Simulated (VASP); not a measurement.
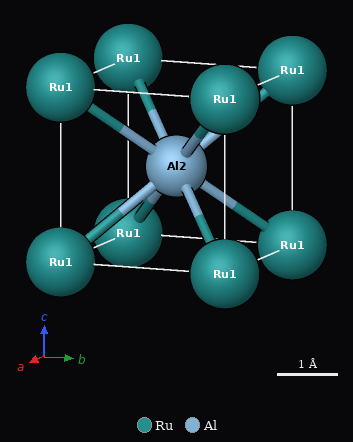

Figure 1. The input geometry (ball-and-stick view of the cell of the calculation, seen slightly off an axis; atoms are numbered from 1 in the order of the input). Near neighbours in the crystal (not all of them lie inside the picture): Ru has 8 Al at 2.57 Å; Al has 8 Ru at 2.57 Å.

AlRu: geometry relaxation (part 1 of 2)

System: AlRu (Pm-3m, 2 atoms in the cell).
Method: Kohn-Sham DFT of a periodic cell, PBEsol, VASP PAW PBE potentials, recommended, no spin polarisation (VASP 6.6.1).

The structure was built on a prototype by a generator; it need not be a known phase.

### OSZICAR
```
N       E                     dE             d eps       ncg     rms          rms(c)
DAV:   1     0.127118449107E+03    0.12712E+03   -0.10172E+04  2888   0.149E+03
DAV:   2    -0.135005412863E+02   -0.14062E+03   -0.13520E+03  3116   0.373E+02
DAV:   3    -0.162877727009E+02   -0.27872E+01   -0.26846E+01  3436   0.531E+01
DAV:   4    -0.163157018868E+02   -0.27929E-01   -0.27903E-01  3268   0.539E+00
DAV:   5    -0.163163940735E+02   -0.69219E-03   -0.69217E-03  3604   0.753E-01    0.138E+01
DAV:   6    -0.156156707823E+02    0.70072E+00   -0.42132E+00  3052   0.236E+01    0.248E+00
DAV:   7    -0.155328758625E+02    0.82795E-01   -0.33049E-01  3048   0.691E+00    0.222E+00
DAV:   8    -0.155135074813E+02    0.19368E-01   -0.20847E-02  3140   0.142E+00    0.217E-01
DAV:   9    -0.155132233438E+02    0.28414E-03   -0.50647E-04  3364   0.215E-01    0.149E-01
DAV:  10    -0.155132151212E+02    0.82226E-05   -0.35704E-05  3744   0.775E-02    0.178E-02
DAV:  11    -0.155132130254E+02    0.20958E-05   -0.41335E-06  3308   0.272E-02    0.758E-03
DAV:  12    -0.155132125951E+02    0.43038E-06   -0.82443E-08  1980   0.325E-03    0.303E-04
DAV:  13    -0.155132126039E+02   -0.88580E-08   -0.10485E-08  1576   0.114E-03
   1 F= -.15513213E+02 E0= -.15513145E+02  d E =-.155132E+02
       N       E                     dE             d eps       ncg     rms          rms(c)
DAV:   1    -0.156175195175E+02   -0.10431E+00   -0.15237E+00  2972   0.176E+01    0.280E+00
DAV:   2    -0.155255014297E+02    0.92018E-01   -0.65360E-01  3020   0.961E+00    0.109E+00
DAV:   3    -0.155120240151E+02    0.13477E-01   -0.42436E-02  3016   0.242E+00    0.208E-01
DAV:   4    -0.155119295824E+02    0.94433E-04   -0.30316E-03  3012   0.384E-01    0.508E-02
DAV:   5    -0.155119430158E+02   -0.13433E-04   -0.14209E-04  3444   0.138E-01    0.394E-02
DAV:   6    -0.155119530989E+02   -0.10083E-04   -0.17664E-05  3216   0.452E-02    0.677E-03
DAV:   7    -0.155119528790E+02    0.21988E-06   -0.15787E-06  3532   0.126E-02    0.140E-03
DAV:   8    -0.155119530808E+02   -0.20181E-06   -0.71079E-08  1856   0.244E-03    0.273E-04
DAV:   9    -0.155119530942E+02   -0.13339E-07   -0.95113E-09  1468   0.832E-04
   2 F= -.15511953E+02 E0= -.15511869E+02  d E =0.125951E-02
       N       E                     dE             d eps       ncg     rms          rms(c)
DAV:   1    -0.155537126236E+02   -0.41760E-01   -0.58621E-01  2968   0.109E+01    0.185E+00
DAV:   2    -0.155180501990E+02    0.35662E-01   -0.23540E-01  3020   0.578E+00    0.694E-01
DAV:   3    -0.155139835083E+02    0.40667E-02   -0.13866E-02  3004   0.139E+00    0.159E-01
DAV:   4    -0.155139434637E+02    0.40045E-04   -0.10551E-03  2992   0.267E-01    0.428E-02
DAV:   5    -0.155139545879E+02   -0.11124E-04   -0.12349E-05  3584   0.333E-02    0.246E-02
DAV:   6    -0.155139598615E+02   -0.52737E-05   -0.53680E-06  3108   0.209E-02    0.179E-03
DAV:   7    -0.155139598377E+02    0.23804E-07   -0.11649E-07  2816   0.313E-03
   3 F= -.15513960E+02 E0= -.15513886E+02  d E =-.747234E-03
```

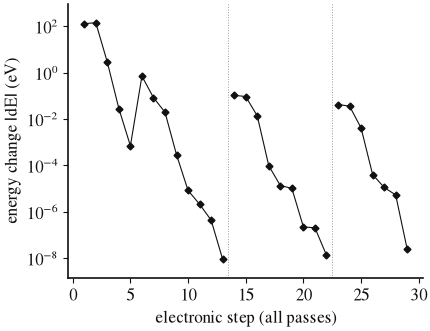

Figure 2. Convergence of the self-consistent field: energy change |dE| against the electronic step. Each stretch between dotted lines is the SCF of one geometry step of a relaxation. The 3 ionic steps take 7 to 13 electronic steps each. The density is held fixed in the first few steps, and dE rises again when its update begins.

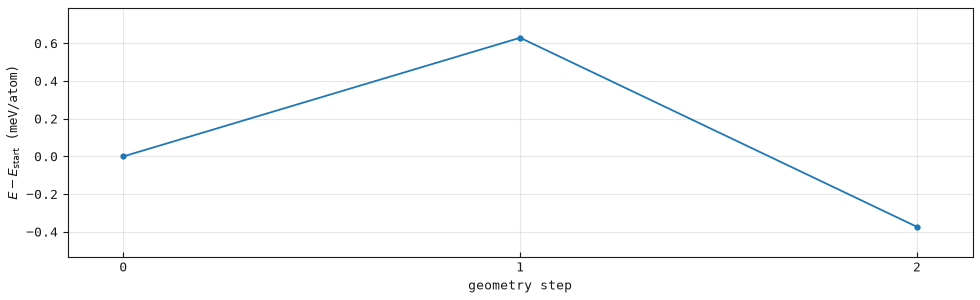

Figure 3. Progress of the relaxation, step by step (steps are counted from 0). Over 2 geometry steps the energy falls by 0.4 meV per atom. All forces vanish by symmetry, so only the cell relaxes. The atoms keep their places relative to the cell (all moves are under 0.005 Å). Cell: a = b = c 2.970 → 2.976 Å (+0.2 %). Volume +0.6 %. Distances before and after: Ru1–Al2 2.572 → 2.578 Å. The space group stays Pm-3m (No. 221). (Atoms are counted from 1 in the order of the input.)

### Parts of OUTCAR
```
SYSTEM = AlRu
   PREC = Accurate
   ENCUT = 600
   EDIFF = 1E-7
   ISMEAR = 1
   LREAL = .False.
   LASPH = .True.
   NELM = 120
   ISIF = 3
   GGA = PS
   IBRION = 2
   NSW = 40
   EDIFFG = -0.005

 ion  position               nearest neighbor table
   1  0.000  0.000  0.000-   2 2.57   2 2.57   2 2.57   2 2.57   2 2.57   2 2.57   2 2.57   2 2.57

   2  0.500  0.500  0.500-   1 2.57   1 2.57   1 2.57   1 2.57   1 2.57   1 2.57   1 2.57   1 2.57

  LATTYP: Found a simple cubic cell.
 ALAT       =     2.9700000000

  Lattice vectors:

 A1 = (   2.9700000000,   0.0000000000,   0.0000000000)
 A2 = (   0.0000000000,   2.9700000000,   0.0000000000)
 A3 = (   0.0000000000,   0.0000000000,   2.9700000000)

Analysis of symmetry for initial positions (statically):
=====================================================================
 Subroutine PRICEL returns:
 Original cell was already a primitive cell.

 Routine SETGRP: Setting up the symmetry group for a
 simple cubic supercell.

 Subroutine GETGRP returns: Found 48 space group operations
 (whereof 48 operations were pure point group operations)
 out of a pool of 48 trial point group operations.

The static configuration has the point symmetry O_h .

Analysis of symmetry for dynamics (positions and initial velocities):
=====================================================================
 Subroutine PRICEL returns:
 Original cell was already a primitive cell.

 Routine SETGRP: Setting up the symmetry group for a
 simple cubic supercell.

 Subroutine GETGRP returns: Found 48 space group operations
 (whereof 48 operations were pure point group operations)
 out of a pool of 48 trial point group operations.

The dynamic configuration has the point symmetry O_h .

 Subroutine INISYM returns: Found 48 space group operations
 (whereof 48 operations are pure point group operations),
 and found     1 'primitive' translations

----------------------------------------------------------------------------------------

                                     Primitive cell

  volume of cell :      26.1981

  direct lattice vectors                    reciprocal lattice vectors
     2.970000000  0.000000000  0.000000000     0.336700337  0.000000000  0.000000000
     0.000000000  2.970000000  0.000000000     0.000000000  0.336700337  0.000000000
     0.000000000  0.000000000  2.970000000     0.000000000  0.000000000  0.336700337

  length of vectors
     2.970000000  2.970000000  2.970000000     0.336700337  0.336700337  0.336700337

  position of ions in fractional coordinates (direct lattice)
     0.000000000  0.000000000  0.000000000
     0.500000000  0.500000000  0.500000000

  ion indices of the primitive-cell ions
   primitive index   ion index
                 1           1
                 2           2

----------------------------------------------------------------------------------------

 KPOINTS: regular mesh

Automatic generation of k-mesh.
 Grid dimensions read from file:
 generate k-points for:   14   14   14

 Generating k-lattice:

  Cartesian coordinates                     Fractional coordinates (reciprocal lattice)
     0.024050024  0.000000000  0.000000000     0.071428571  0.000000000  0.000000000
     0.000000000  0.024050024  0.000000000     0.000000000  0.071428571  0.000000000
     0.000000000  0.000000000  0.024050024     0.000000000  0.000000000  0.071428571

  Length of vectors
     0.024050024  0.024050024  0.024050024

  Shift w.r.t. Gamma in fractional coordinates (k-lattice)
     0.000000000  0.000000000  0.000000000

 Subroutine IBZKPT returns following result:
 ===========================================

 Found    120 irreducible k-points:

 Following reciprocal coordinates:
            Coordinates               Weight
  0.000000  0.000000  0.000000      1.000000
  0.071429  0.000000  0.000000      6.000000
  0.142857  0.000000  0.000000      6.000000
  0.214286  0.000000  0.000000      6.000000
  0.285714  0.000000  0.000000      6.000000
  0.357143  0.000000  0.000000      6.000000
  0.428571  0.000000  0.000000      6.000000
  0.500000  0.000000  0.000000      3.000000
  0.071429  0.071429  0.000000     12.000000
  0.142857  0.071429  0.000000     24.000000
  0.214286  0.071429  0.000000     24.000000
  0.285714  0.071429  0.000000     24.000000
  0.357143  0.071429  0.000000     24.000000
  0.428571  0.071429  0.000000     24.000000
  0.500000  0.071429  0.000000     12.000000
  0.142857  0.142857  0.000000     12.000000
  0.214286  0.142857  0.000000     24.000000
  0.285714  0.142857  0.000000     24.000000
  0.357143  0.142857  0.000000     24.000000
  0.428571  0.142857  0.000000     24.000000
  0.500000  0.142857  0.000000     12.000000
  0.214286  0.214286  0.000000     12.000000
  0.285714  0.214286  0.000000     24.000000
  0.357143  0.214286  0.000000     24.000000
 [... further k-points ...]
   k-points           NKPTS =    120   k-points in BZ     NKDIM =    120   number of bands    NBANDS=     12
   number of dos      NEDOS =    301   number of ions     NIONS =      2
   total plane-waves  NPLWV =  13824
   dimension x,y,z NGX =    24 NGY =   24 NGZ =   24
   dimension x,y,z NGXF=    48 NGYF=   48 NGZF=   48
   ions per type =               1   1
   NGX,Y,Z   is equivalent  to a cutoff of  13.43, 13.43, 13.43 a.u.
   NGXF,Y,Z  is equivalent  to a cutoff of  26.87, 26.87, 26.87 a.u.
 SYSTEM =  AlRu
   PREC   = accura    normal or accurate (medium, high low for compatibility)
   ISTART =      0    job   : 0-new  1-cont  2-samecut
   ICHARG =      2    charge: 1-file 2-atom 10-const
   ISPIN  =      1    spin polarized calculation?
   LNONCOLLINEAR =      F non collinear calculations
   LSORBIT =      F    spin-orbit coupling
   LASPH  =      T    aspherical Exc in radial PAW
   ENCUT  =  600.0 eV  44.10 Ry    6.64 a.u.   5.93  5.93  5.93*2*pi/ulx,y,z
   NELM   =    120;   NELMIN=  2; NELMDL= -5     # of ELM steps
   EDIFF  = 0.1E-06   stopping-criterion for ELM
   LREAL  =      F    real-space projection
   EDIFFG = -.5E-02   stopping-criterion for IOM
   NSW    =     40    number of steps for IOM
   IBRION =      2    ionic relax: 0-MD 1-quasi-New 2-CG
   NFREE  =      1    steps in history (QN), initial steepest desc. (CG)
   ISIF   =      3    stress and relaxation
   ISYM   =      2    0-nonsym 1-usesym 2-fastsym
   POTIM  = 0.5000    time-step for ionic-motion
   TEBEG  =    0.0;   TEEND  =   0.0 temperature during run
   PSTRESS=    0.0 pullay stress
   NELECT =      17.0000    total number of electrons
   NUPDOWN=      -1.0000    fix difference up-down
   EMIN   =  10.00;   EMAX   =-10.00  energy-range for DOS
   EFERMI =   0.00;   METHOD = LEGACY
   ISMEAR =     1;   SIGMA  =   0.10  broadening in eV -4-tet -1-fermi 0-gaus
   EFERMI_NEDOS =   21; number of points for ismear=-14 and -15
   IALGO  =     38    algorithm
   IMIX   =      4    mixing-type and parameters
     AMIX     =   0.40;   BMIX     =  1.00
     AMIX_MAG =   1.60;   BMIX_MAG =  1.00
  volume/ion in A,a.u.               =      13.10        88.40
  Fermi-wavevector in a.u.,A,eV,Ry     =   1.417320  2.678347 27.331342  2.008797
  Thomas-Fermi vector in A             =   2.538563
   LORBIT       =      0    0 simple, 1 ext, 2 COOP (PROOUT), +10 PAW based schemes
   GGA     = PS    functional components
   LHFCALC =     F    Hartree Fock is set to
   AEXX    =    0.0000 exact exchange contribution
   IVDW    =     0    specifies the selected vdW correction
   LEPSILON=     F    determine dielectric tensor
   LRPA    =     F    only Hartree local field effects (RPA)
 conjugate gradient relaxation of ions
 non-spin polarized calculation
 Methfessel and Paxton  Order N= 1 SIGMA  =   0.10
  energy-cutoff  :      600.00
  volume of cell :       26.20
 maximum number of plane-waves:       912
 NGX is ok and might be reduce to    24
   NGX = 11   NGY = 11   NGZ = 11

--------------------------------------- Ionic step        1  -------------------------------------------

 number of electron      16.9999996 magnetization

 Free energy of the ion-electron system (eV)
  ---------------------------------------------------
  ext. energy  EPLUGINS =         0.00000000
  ---------------------------------------------------
  free energy    TOTEN  =       -15.51321260 eV

  energy without entropy =      -15.51300937  energy(sigma->0) =      -15.51314486

------------------------ aborting loop because EDIFF is reached ----------------------------------------
```

The PBEsol cell relaxation behind this (2 atoms in its input) took 40 s on one MPI rank of Intel Xeon Platinum 8259CL (Skylake/Cascade Lake). Command: `mpirun -np 1 vasp_std > vasp.out`. The host was shared with other jobs, which can slow a run.
